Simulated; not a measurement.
# CsGa: structure types compared, part 4 of 4

Which of 2 starting structures gives the lowest energy for CsGa? Each is relaxed alike.

DFT PBE, scalar-relativistic, plane waves, PAW. Earlier steps stand in the parts before.

### Step 10. Changing settings: xc_grid 2, occupations.method fermi_dirac, occupations.width 0.2

Contents of input.yaml:

```yaml
crystal:
  lattice:
    - [0.0, 4.0767895092, 4.0767895092]
    - [4.0767895092, 0.0, 4.0767895092]
    - [4.0767895092, 4.0767895092, 0.0]
  atoms:
    - { symbol: Cs, position: [0.5, 0.5, 0.5] }
    - { symbol: Cs, position: [0.75, 0.75, 0.75] }
    - { symbol: Ga, position: [0.0, 0.0, 0.0] }
    - { symbol: Ga, position: [0.25, 0.25, 0.25] }
basis:
  ecutwfc: 420
  xc_grid: 2
kpoints:
  mp_grid: { grid: [10, 10, 10] }
hamiltonian:
  xc: pbe
scf:
  occupations: { method: fermi_dirac, width: 0.2 }
output:
  forces: true
  eigenvalues: true
  stress: true
relax:
  adjacent_minimum: "off"
  f_tol: 0.01
  max_steps: 80
  cell: { stress_tol: 0.05 }
```

Run with:

```
$ dft run input.yaml --threads 1 --pin off --max-ram 2560MiB --backend cpu --events-out ev --progress --plain --runs-dir out
```

What it wrote:

```text
Warning: RAYON_NUM_THREADS=1 ignored (pool sized by the plan → 1); use --threads N
The last accepted step is kept in <dir> (removed where the run ends without a failure and the disk answers)
band count auto-derived: 29 (N_el = 44.0; filled up to band 22; 27 by the electrons, moments and atoms)
Engine: dft, x86_64-unknown-linux-gnu
Pseudopotentials: kind: paw
Pseudopotential: Cs, paw, valence charge 9, recommended cutoff 420 eV (normal), Cs.paw
Pseudopotential: Ga, paw, valence charge 13, recommended cutoff 420 eV (normal), Ga.paw
Functional definition: PBE
  parameter kappa = 0.804
  parameter beta = 0.06672455060314922
  exchange = pbe_x(kappa = kappa, mu = beta*pi^2/3)
  correlation = pbe_c(beta = beta)
Crystal: 4 atoms, lattice volume = 135.514 Å³
Basis set: ecut = 420 eV, 2685 PW (Γ), exchange–correlation on 80×80×80 points (8 copies of the dense FFT grid, shifted against one another)
Bands: 29, of which v1, the nominal top of the filled ones, is band 22 counted from 1 (21 counted from 0)
Symmetry: 48 space group operations
Space group: Fd-3m (ITA 227), of the structure as read, at distance tolerance 5.1e-5 Å
k-points: 47 of 1000
Non-local potential: Cs, projectors of the file, l = 0: 3, l = 1: 2, l = 2: 2, l = 3: 2
Non-local potential: Ga, projectors of the file, l = 0: 2, l = 1: 2, l = 2: 3, l = 3: 1
PAW form: soft (Blöchl's): semilocal exchange-correlation on the pseudo side does not see the compensation charge
PAW one-centre angular grid: Cs, 194 points (default); XC on 64 Gauss nodes
PAW one-centre angular grid: Ga, 590 points (default); XC on 64 Gauss nodes
Initial density: superposition of atomic densities (neutral atoms: chi_scale 0, normalization atom), corrected by the library's trained network
Initial wavefunctions: pseudopotential atomic-orbital guess
Functional: x = pbe(κ = 0.804, μ = 0.2195149727645171), c = pbe(β = 0.06672455060314922)
SCF iter   1: F=—  HF=-18906.751638 eV  |F-HF|=—  |Δ(HF+E_count)|=         —  Δρ=1.63e-3  dr2=7.68e-3  ethr=1.77e-3  ⟨swp⟩=9.0  Hψ=6525  notcnv=0
preconditioner: auto → Kerker (q_TF=auto, 2.262 Å⁻¹)  [metal: Δε(μ)=0.063 eV  Ē_g=13.411 eV  σ=0.200 eV  W_gap=0.08  n_scr=26 (ndim 8)  ℏωp=20.2 eV  f_vac=0.000  D(μ)=1.94/eV (n_scr^D=14)]
SCF iter   2: F=—  HF=-18906.751213 eV  |F-HF|=—  |Δ(HF+E_count)|=   4.26e-4  Δρ=1.08e-3  dr2=4.19e-3  ethr=1.75e-5  ⟨swp⟩=1.9  Hψ=2334  notcnv=0
SCF iter   3: F=—  HF=-18906.750170 eV  |F-HF|=—  |Δ(HF+E_count)|=   1.04e-3  Δρ=2.64e-4  dr2=1.60e-4  ethr=9.53e-6  ⟨swp⟩=2.0  Hψ=2182  notcnv=0
SCF iter   4: F=—  HF=-18906.750159 eV  |F-HF|=—  |Δ(HF+E_count)|=   1.18e-5  Δρ=8.69e-5  dr2=1.23e-5  ethr=3.64e-7  ⟨swp⟩=2.6  Hψ=2569  notcnv=0
SCF iter   5: F=—  HF=-18906.750163 eV  |F-HF|=—  |Δ(HF+E_count)|=   4.65e-6  Δρ=7.19e-5  dr2=4.69e-6  ethr=2.79e-8  ⟨swp⟩=2.0  Hψ=2360  notcnv=0
SCF iter   6: F=—  HF=-18906.750158 eV  |F-HF|=—  |Δ(HF+E_count)|=   4.81e-6  Δρ=1.90e-5  dr2=4.58e-7  ethr=1.07e-8  ⟨swp⟩=2.0  Hψ=2235  notcnv=0
SCF iter   7: F=-18906.750159 eV  HF=-18906.750159 eV  |F-HF|=6.55e-11  |Δ(HF+E_count)|=   4.23e-7  Δρ=3.45e-6  dr2=1.91e-8  ethr=2.27e-10  ⟨swp⟩=6.0  Hψ=6174  notcnv=0
SCF 1 converged in 7 iterations: F = -18906.750159 eV  dr2 = 1.91e-8
relax step   1: F+E_penalty+E_count = -18906.75015881 eV  Δ(F+E_penalty+E_count) = +0.000e0 eV  max|allowed force component| = 1.272e-17 eV/Å  Δτ_max = 0.0000 Å  P = +1.750 GPa  Ω = 135.514 Å³  (7 SCF iters, dr2 threshold 1.00e-7 eV, accepted)
Crystal: 4 atoms, lattice volume = 142.034 Å³
Basis set: ecut = 420 eV, 2733 PW (Γ), exchange–correlation on 80×80×80 points (8 copies of the dense FFT grid, shifted against one another)
Initial density: handed on by an earlier stage of this run
Initial wavefunctions: those handed on with the density
iter 1 solved again at ethr=8.96e-6 eV; its pass at ethr=3.10e-3 eV (dr2=3.94e-3 eV) is discarded
SCF iter   1: F=—  HF=-18906.805749 eV  |F-HF|=—  |Δ(HF+E_count)|=         —  Δρ=1.28e-3  dr2=3.88e-3  ethr=8.96e-6  ⟨swp⟩=3.0  Hψ=8503  notcnv=0
preconditioner: auto → Kerker (q_TF=auto, 2.244 Å⁻¹)  [metal: Δε(μ)=0.034 eV  Ē_g=13.406 eV  σ=0.200 eV  W_gap=0.04  n_scr=26 (ndim 8)  ℏωp=19.7 eV  f_vac=0.000  D(μ)=2.16/eV (n_scr^D=14)]
SCF iter   2: F=—  HF=-18906.804706 eV  |F-HF|=—  |Δ(HF+E_count)|=   1.04e-3  Δρ=7.46e-4  dr2=1.25e-3  ethr=8.82e-6  ⟨swp⟩=2.0  Hψ=1854  notcnv=0
SCF iter   3: F=—  HF=-18906.804325 eV  |F-HF|=—  |Δ(HF+E_count)|=   3.81e-4  Δρ=3.66e-4  dr2=3.33e-4  ethr=2.84e-6  ⟨swp⟩=2.0  Hψ=2309  notcnv=0
SCF iter   4: F=—  HF=-18906.804183 eV  |F-HF|=—  |Δ(HF+E_count)|=   1.43e-4  Δρ=7.76e-5  dr2=8.23e-6  ethr=7.56e-7  ⟨swp⟩=2.0  Hψ=2328  notcnv=0
SCF iter   5: F=—  HF=-18906.804189 eV  |F-HF|=—  |Δ(HF+E_count)|=   6.10e-6  Δρ=1.32e-5  dr2=4.53e-7  ethr=1.87e-8  ⟨swp⟩=2.4  Hψ=2436  notcnv=0
SCF iter   6: F=-18906.804189 eV  HF=-18906.804189 eV  |F-HF|=1.55e-8  |Δ(HF+E_count)|=   1.62e-7  Δρ=6.46e-6  dr2=9.96e-8  ethr=9.09e-10  ⟨swp⟩=6.4  Hψ=6030  notcnv=0
SCF 2 converged in 6 iterations: F = -18906.804189 eV  dr2 = 9.96e-8
relax step   2: F+E_penalty+E_count = -18906.80418911 eV  Δ(F+E_penalty+E_count) = -5.403e-2 eV  max|allowed force component| = 1.431e-17 eV/Å  Δτ_max = 0.0000 Å  P = +0.962 GPa  Ω = 142.034 Å³  energy of the carried Pulay correction = -4.335e-4 eV  (6 SCF iters, dr2 threshold 4.00e-7 eV, accepted)
Crystal: 4 atoms, lattice volume = 150.886 Å³
Basis set: ecut = 420 eV, 2891 PW (Γ), exchange–correlation on 80×80×80 points (8 copies of the dense FFT grid, shifted against one another)
iter 1 solved again at ethr=1.52e-5 eV; its pass at ethr=3.10e-3 eV (dr2=6.71e-3 eV) is discarded
SCF iter   1: F=—  HF=-18906.836285 eV  |F-HF|=—  |Δ(HF+E_count)|=         —  Δρ=1.57e-3  dr2=6.61e-3  ethr=1.52e-5  ⟨swp⟩=2.0  Hψ=8733  notcnv=0
preconditioner: auto → Kerker (q_TF=auto, 2.222 Å⁻¹)  [metal: Δε(μ)=0.026 eV  Ē_g=13.328 eV  σ=0.200 eV  W_gap=0.03  n_scr=26 (ndim 8)  ℏωp=19.1 eV  f_vac=0.000  D(μ)=2.44/eV (n_scr^D=14)]
SCF iter   2: F=—  HF=-18906.834530 eV  |F-HF|=—  |Δ(HF+E_count)|=   1.75e-3  Δρ=9.22e-4  dr2=2.18e-3  ethr=1.50e-5  ⟨swp⟩=2.0  Hψ=1896  notcnv=0
SCF iter   3: F=—  HF=-18906.833875 eV  |F-HF|=—  |Δ(HF+E_count)|=   6.56e-4  Δρ=4.48e-4  dr2=5.38e-4  ethr=4.95e-6  ⟨swp⟩=2.0  Hψ=2318  notcnv=0
SCF iter   4: F=—  HF=-18906.833642 eV  |F-HF|=—  |Δ(HF+E_count)|=   2.33e-4  Δρ=9.66e-5  dr2=1.53e-5  ethr=1.22e-6  ⟨swp⟩=2.0  Hψ=2376  notcnv=0
SCF iter   5: F=—  HF=-18906.833649 eV  |F-HF|=—  |Δ(HF+E_count)|=   6.83e-6  Δρ=1.70e-5  dr2=1.02e-6  ethr=3.47e-8  ⟨swp⟩=2.1  Hψ=1972  notcnv=0
SCF iter   6: F=-18906.833649 eV  HF=-18906.833649 eV  |F-HF|=7.36e-8  |Δ(HF+E_count)|=   2.84e-7  Δρ=8.27e-6  dr2=2.13e-7  ethr=9.09e-10  ⟨swp⟩=7.9  Hψ=7283  notcnv=0
SCF 3 converged in 6 iterations: F = -18906.833649 eV  dr2 = 2.13e-7
relax step   3: F+E_penalty+E_count = -18906.83364895 eV  Δ(F+E_penalty+E_count) = -2.946e-2 eV  max|allowed force component| = 1.391e-17 eV/Å  Δτ_max = 0.0000 Å  P = +0.169 GPa  Ω = 150.886 Å³  energy of the carried Pulay correction = -9.907e-4 eV  (6 SCF iters, dr2 threshold 4.00e-7 eV, accepted)
Crystal: 4 atoms, lattice volume = 152.920 Å³
Basis set: ecut = 420 eV, 2975 PW (Γ), exchange–correlation on 80×80×80 points (8 copies of the dense FFT grid, shifted against one another)
iter 1 solved again at ethr=7.28e-7 eV; its pass at ethr=3.10e-3 eV (dr2=3.20e-4 eV) is discarded
SCF iter   1: F=—  HF=-18906.834851 eV  |F-HF|=—  |Δ(HF+E_count)|=         —  Δρ=3.36e-4  dr2=3.14e-4  ethr=7.28e-7  ⟨swp⟩=3.7  Hψ=8248  notcnv=0
preconditioner: auto → Kerker (q_TF=auto, 2.217 Å⁻¹)  [metal: Δε(μ)=0.041 eV  Ē_g=13.251 eV  σ=0.200 eV  W_gap=0.05  n_scr=26 (ndim 8)  ℏωp=19.0 eV  f_vac=0.000  D(μ)=2.50/eV (n_scr^D=14)]
SCF iter   2: F=—  HF=-18906.834769 eV  |F-HF|=—  |Δ(HF+E_count)|=   8.22e-5  Δρ=1.96e-4  dr2=1.06e-4  ethr=7.15e-7  ⟨swp⟩=2.0  Hψ=1923  notcnv=0
SCF iter   3: F=—  HF=-18906.834737 eV  |F-HF|=—  |Δ(HF+E_count)|=   3.13e-5  Δρ=9.82e-5  dr2=2.60e-5  ethr=2.40e-7  ⟨swp⟩=2.0  Hψ=2321  notcnv=0
SCF iter   4: F=—  HF=-18906.834724 eV  |F-HF|=—  |Δ(HF+E_count)|=   1.32e-5  Δρ=2.10e-5  dr2=8.34e-7  ethr=5.91e-8  ⟨swp⟩=2.0  Hψ=2393  notcnv=0
SCF iter   5: F=-18906.834725 eV  HF=-18906.834725 eV  |F-HF|=1.33e-8  |Δ(HF+E_count)|=   4.02e-7  Δρ=4.00e-6  dr2=6.37e-8  ethr=1.63e-10  ⟨swp⟩=5.6  Hψ=7603  notcnv=0
SCF 4 converged in 5 iterations: F = -18906.834725 eV  dr2 = 6.37e-8
relax step   4: F+E_penalty+E_count = -18906.83472470 eV  Δ(F+E_penalty+E_count) = -1.076e-3 eV  max|allowed force component| = 1.706e-17 eV/Å  Δτ_max = 0.0000 Å  P = +0.021 GPa  Ω = 152.920 Å³  energy of the carried Pulay correction = -1.114e-3 eV  (5 SCF iters, dr2 threshold 7.15e-8 eV, accepted)
Basis set: ecut = 420 eV, 2975 PW (Γ), exchange–correlation on 90×90×90 points (8 copies of the dense FFT grid, shifted against one another)
Initial wavefunctions: pseudopotential atomic-orbital guess (no wavefunctions were taken with the density)
iter 1 solved again at ethr=1.57e-6 eV; its pass at ethr=3.10e-3 eV (dr2=6.90e-4 eV) is discarded
SCF iter   1: F=—  HF=-18906.821089 eV  |F-HF|=—  |Δ(HF+E_count)|=         —  Δρ=7.86e-4  dr2=2.53e-5  ethr=1.57e-6  ⟨swp⟩=2.4  Hψ=9249  notcnv=0
preconditioner: auto → Kerker (q_TF=auto, 2.217 Å⁻¹)  [metal: Δε(μ)=0.041 eV  Ē_g=13.236 eV  σ=0.200 eV  W_gap=0.05  n_scr=26 (ndim 8)  ℏωp=19.0 eV  f_vac=0.000  D(μ)=2.50/eV (n_scr^D=14)]
SCF iter   2: F=—  HF=-18906.831968 eV  |F-HF|=—  |Δ(HF+E_count)|=   1.09e-2  Δρ=3.99e-4  dr2=6.41e-6  ethr=5.76e-8  ⟨swp⟩=2.7  Hψ=2549  notcnv=0
SCF iter   3: F=—  HF=-18906.835537 eV  |F-HF|=—  |Δ(HF+E_count)|=   3.57e-3  Δρ=4.35e-5  dr2=1.64e-7  ethr=1.46e-8  ⟨swp⟩=3.0  Hψ=2646  notcnv=0
SCF iter   4: F=—  HF=-18906.835610 eV  |F-HF|=—  |Δ(HF+E_count)|=   7.31e-5  Δρ=6.44e-6  dr2=3.59e-8  ethr=3.72e-10  ⟨swp⟩=2.0  Hψ=2325  notcnv=0
SCF iter   5: F=—  HF=-18906.835610 eV  |F-HF|=—  |Δ(HF+E_count)|=   4.72e-8  Δρ=2.24e-6  dr2=8.14e-9  ethr=8.16e-11  ⟨swp⟩=2.0  Hψ=1841  notcnv=0
SCF iter   6: F=—  HF=-18906.835610 eV  |F-HF|=—  |Δ(HF+E_count)|=   1.06e-8  Δρ=7.59e-7  dr2=1.40e-9  ethr=1.85e-11  ⟨swp⟩=2.0  Hψ=2320  notcnv=0
SCF iter   7: F=—  HF=-18906.835610 eV  |F-HF|=—  |Δ(HF+E_count)|=   3.31e-9  Δρ=3.11e-7  dr2=3.47e-10  ethr=3.19e-12  ⟨swp⟩=2.6  Hψ=2417  notcnv=0
SCF iter   8: F=—  HF=-18906.835610 eV  |F-HF|=—  |Δ(HF+E_count)|=  1.46e-11  Δρ=1.18e-7  dr2=7.14e-11  ethr=1.00e-12  ⟨swp⟩=1.9  Hψ=1492  notcnv=0
SCF iter   9: F=-18906.835610 eV  HF=-18906.835610 eV  |F-HF|=3.64e-12  |Δ(HF+E_count)|=  1.09e-11  Δρ=3.43e-8  dr2=2.21e-12  ethr=1.00e-12  ⟨swp⟩=4.1  Hψ=4778  notcnv=0
SCF 5 converged in 9 iterations: F = -18906.835610 eV  dr2 = 2.21e-12
relax step   5: F+E_penalty+E_count = -18906.83561012 eV  Δ(F+E_penalty+E_count) = -8.854e-4 eV  max|allowed force component| = 2.096e-17 eV/Å  Δτ_max = 0.0000 Å  P = +0.021 GPa  Ω = 152.920 Å³  stress off target by 2.11e-2 GPa  SCF on the basis re-selected at this cell (its energy is not comparable with the rows above)  (9 SCF iters)
basis re-selected at this cell: Δ(F+E_penalty+E_count) = -8.854e-4 eV, ΔP = -0.000 GPa vs the last step (what re-selecting the basis moved, of the pressure what is left beyond the Pulay correction that the steps carried, after the strain that the cell walked since its last selection, with what the two solves' SCF thresholds leave and, on support functions, any second-order correction that the steps lacked; it is no measure of the basis error at this ecutwfc). The dense FFT grid was sized anew with the basis: this SCF ran on 45×45×45 points, the steps before it on 40×40×40, so part of this shift can come from that change (see relax.cell in the input reference). This SCF's stress stands 2.11e-2 GPa from its target on what of the cell is left free (relax.cell.stress_tol is 5.00e-2 GPa) and its largest allowed force component is 2.10e-17 eV/Å (relax.f_tol is 1.00e-2 eV/Å): within both
SCF converged after 9 iterations
Free energy (F): -18906.835610 eV
Harris-Foulkes:  -18906.835610 eV  (|F-HF|=3.64e-12)
Internal energy: -18906.490416 eV  (E = F + TS)
E sigma→0 (E₀):  -18906.663013 eV
Entropy (-TS):   -0.345194 eV (-86.299 meV/atom)
Fermi energy:    6.367884 eV
--- Per-component energies (eV) ---
  E_band       = -246.258978
  E_kinetic    = 512.537912
  E_local      = -4951.080759  (includes V_loc(G=0)·N_el)
  E_nonlocal   = 902.691103
  E_hartree    = 2252.762424
  E_xc         = -485.785261
  E_vxc        = -366.909261  (∫ρ·V_xc dr)
  E_paw        = -14102.287970  (= ΣΔE_a)
  E_vpaw       = -849.022545  (= ΣTr[D̂ρ^β])
  E_aug_tail   = -0.000234  (compensation charges beyond the density's cutoff)
  E_ewald      = -3035.327630
  E_smearing   = -0.345194  (= −TS)
  E_closure    = 0.000000  (closes the sum)
  Σ components = -18906.835610   (vs F -18906.835610, Δ=0.00e0)
--- Forces (eV/Å), atoms counted from 1 ---
  atom   1  Cs     0.00000000    -0.00000000     0.00000000
  atom   2  Cs    -0.00000000     0.00000000    -0.00000000
  atom   3  Ga     0.00000000    -0.00000000     0.00000000
  atom   4  Ga     0.00000000     0.00000000    -0.00000000
  max |Σ_I F_I| component: 8.82e-18 eV/Å
--- Stress (GPa, compression-positive) ---
        0.021091      -0.000000      -0.000000
       -0.000000       0.021091       0.000000
       -0.000000      -0.000000       0.021091
  P = ⅓ Tr σ = 0.0211 GPa (0.211 kbar)
--- Band table (eV; the first three rows and the last of 47) ---
  k-point 0: bands = ["-16.7153", "-16.2750", "-8.3947", "-8.3947", "-8.3947", "-8.3915", "-8.3915", "-8.3736", "-8.3736", "-8.3736", "-8.3728", "-8.3728", "-3.8204", "-3.8204", "-3.8204", "-3.0172", "-3.0172", "-3.0172", "-0.0431", "2.7576", "6.2584", "6.2584", "6.2584", "7.7614", "7.7614", "7.7614", "8.0183", "8.0183", "10.1963"]
  k-point 1: bands = ["-16.7076", "-16.2834", "-8.3953", "-8.3953", "-8.3943", "-8.3908", "-8.3908", "-8.3746", "-8.3746", "-8.3737", "-8.3720", "-8.3720", "-3.8351", "-3.8351", "-3.8322", "-3.0268", "-3.0003", "-3.0003", "0.0405", "2.6565", "6.1671", "6.1671", "6.3923", "7.5753", "7.7762", "7.7762", "8.2352", "8.2352", "10.5076"]
  k-point 2: bands = ["-16.6856", "-16.3069", "-8.3962", "-8.3962", "-8.3934", "-8.3896", "-8.3896", "-8.3757", "-8.3757", "-8.3737", "-8.3711", "-8.3711", "-3.8733", "-3.8710", "-3.8710", "-3.0316", "-2.9589", "-2.9589", "0.2553", "2.4139", "5.9929", "5.9929", "6.4024", "7.7211", "7.8072", "7.8072", "8.7798", "8.7798", "10.8197"]
  k-point 46: bands = ["-16.4994", "-16.4994", "-8.3978", "-8.3978", "-8.3867", "-8.3867", "-8.3821", "-8.3821", "-8.3790", "-8.3790", "-8.3672", "-8.3672", "-4.1392", "-4.1392", "-3.4459", "-3.4459", "-2.7258", "-2.7258", "1.2587", "1.2587", "5.8432", "5.8432", "7.7261", "7.7261", "8.2054", "8.2054", "9.8958", "9.8958", "10.4339"]
--- Relaxed structure (4 steps of the walk, 4 accepted, 1 SCFs on fresh bases) ---
  F+E_penalty+E_count = -18906.83561012 eV   max|allowed force component| = 2.096e-17 eV/Å   (the final SCF, on the basis selected at the relaxed cell)
  cell:  # Å, volume = 152.9201 Å³
    - [-1.7579033513489788e-33, 4.244353346794977, 4.244353346794977]
    - [4.244353346794977, 2.210117619268462e-33, 4.244353346794977]
    - [4.244353346794977, 4.244353346794977, -4.649526980017225e-34]
  atoms:
    - { symbol: Cs, position: [0.49999999999999994, 0.49999999999999994, 0.49999999999999994] }
    - { symbol: Cs, position: [0.75, 0.75, 0.75] }
    - { symbol: Ga, position: [-7.824346739494302e-35, -6.594103541460602e-35, 5.019392247977477e-35] }
    - { symbol: Ga, position: [0.24999999999999997, 0.24999999999999997, 0.24999999999999997] }
```

Run time: 59 s. Hardware: 1 thread of Intel Xeon Platinum 8488C (Sapphire Rapids), shared host; peak memory 0.55 GiB.

| run | ending | energy change | pressure (GPa) | gap (eV) | force (eV/Å) | cycles | time |
| --- | --- | --- | --- | --- | --- | --- | --- |
| step 9 | converged | 0 | 0.0 | 0.00 | 0.00 | - | 52 s |
| variant | converged | +5.0 meV/atom (σ→0) | 0.0 | 0.00 | 0.00 | 33 | 59 s |

Changing the smearing moves the energy by +5.0 meV/atom (σ→0 values), and the final volume goes from 148.29 to 152.92 Å³. These settings are too coarse to quote as the system's properties.

### Step 11. Relaxation repeated from the new cell (candidate B)

Contents of input.yaml:

```yaml
crystal:
  lattice:
    - [0.0, 4.2010399655, 4.2010399655]
    - [4.2010399655, 0.0, 4.2010399655]
    - [4.2010399655, 4.2010399655, 0.0]
  atoms:
    - { symbol: Cs, position: [0.5, 0.5, 0.5] }
    - { symbol: Cs, position: [0.75, 0.75, 0.75] }
    - { symbol: Ga, position: [0.0, 0.0, 0.0] }
    - { symbol: Ga, position: [0.25, 0.25, 0.25] }
basis:
  ecutwfc: 420
kpoints:
  mp_grid: { grid: [10, 10, 10] }
hamiltonian:
  xc: pbe
scf:
  occupations: { method: gaussian, width: 0.1 }
output:
  forces: true
  stress: true
  eigenvalues: true
relax:
  adjacent_minimum: "off"
  f_tol: 0.01
  max_steps: 80
  cell: { stress_tol: 0.05 }
```

Run with:

```
$ dft run input.yaml --threads 1 --pin off --max-ram 2560MiB --backend cpu --events-out ev --progress --plain --runs-dir out
```

What it wrote, shortened:

```text
Warning: RAYON_NUM_THREADS=1 ignored (pool sized by the plan → 1); use --threads N
[...]
[... 4 set-up lines as earlier in the session ...]
[...]
Crystal: 4 atoms, lattice volume = 148.286 Å³
[...]
  F+E_penalty+E_count = -18906.68684966 eV   max|allowed force component| = 7.662e-18 eV/Å   (the final SCF, on the basis selected at the relaxed cell)
  cell:  # Å, volume = 148.2861 Å³
    - [0.0, 4.2010399655, 4.2010399655]
    - [4.2010399655, 0.0, 4.2010399655]
    - [4.2010399655, 4.2010399655, 0.0]
  atoms:
    - { symbol: Cs, position: [0.5, 0.5, 0.5] }
    - { symbol: Cs, position: [0.7500000000000001, 0.7500000000000001, 0.7500000000000001] }
    - { symbol: Ga, position: [0.0, 0.0, 0.0] }
    - { symbol: Ga, position: [0.25, 0.25, 0.25] }
```

Run time: 25 s. Hardware: 1 thread of Intel Xeon Platinum 8488C (Sapphire Rapids), shared host; peak memory 0.53 GiB.

The steps of the relaxation:

| step | E - E(step 1) (eV/cell) | largest force component (eV/Å) | pressure (GPa) | volume (Å³) |
| --- | --- | --- | --- | --- |
| 1 | 0.0000 | 0.0000 | 0.01 | 148.29 |
| 2 | 0.0000 | 0.0000 | 0.01 | 148.29 |

Step 1 is the start. Step 2 repeats the geometry before it on a plane-wave basis chosen anew for that cell, so its energy need not be comparable with the rows above.

Lengths and angles in the start's conventional setting:

|  | before | after | change |
| --- | --- | --- | --- |
| a (Å) | 8.402 | 8.402 | 0.0 % |
| b (Å) | 8.402 | 8.402 | 0.0 % |
| c (Å) | 8.402 | 8.402 | 0.0 % |
| volume (Å³/atom) | 37.07 | 37.07 | 0.0 % |
| shortest distance (Å) | 3.638 | 3.638 | 0.0 % |
| space group (0.01 Å) | Fd-3m | Fd-3m | same |

The run keeps the 48 symmetry operations of the start, so it could not have lowered the symmetry.

### Step 12. Ranking

The summary covers parts 1 to 4.

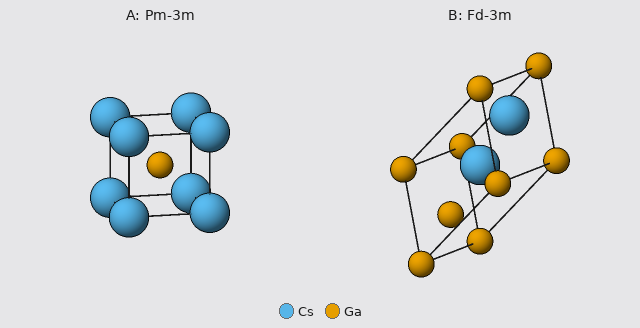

The relaxed structures, one cell each, at one scale.

Formation energies count from the elements, computed with the same settings in runs not shown here.

```
candidate                                   start  space group at the end  atoms  volume (Å³/atom)  energy above the lowest (meV/atom)  gap on the mesh (eV)  formation energy (eV/atom)
        B        NaTl (B32) type (Fd-3m, No. 227)                   Fd-3m      4             37.07                                 0.0                  0.00                      +0.221
        A  caesium chloride type (Pm-3m, No. 221)                   Pm-3m      2             43.66                               121.0                  0.00                      +0.342
```

**Reading.** B (Fd-3m) is lowest, 121 meV/atom under A. The ranking holds among these candidates alone. The lowest formation energy here, +0.22 eV/atom, is positive, so the elements lie lower than the structures tried; another structure of the compound can lie lower.
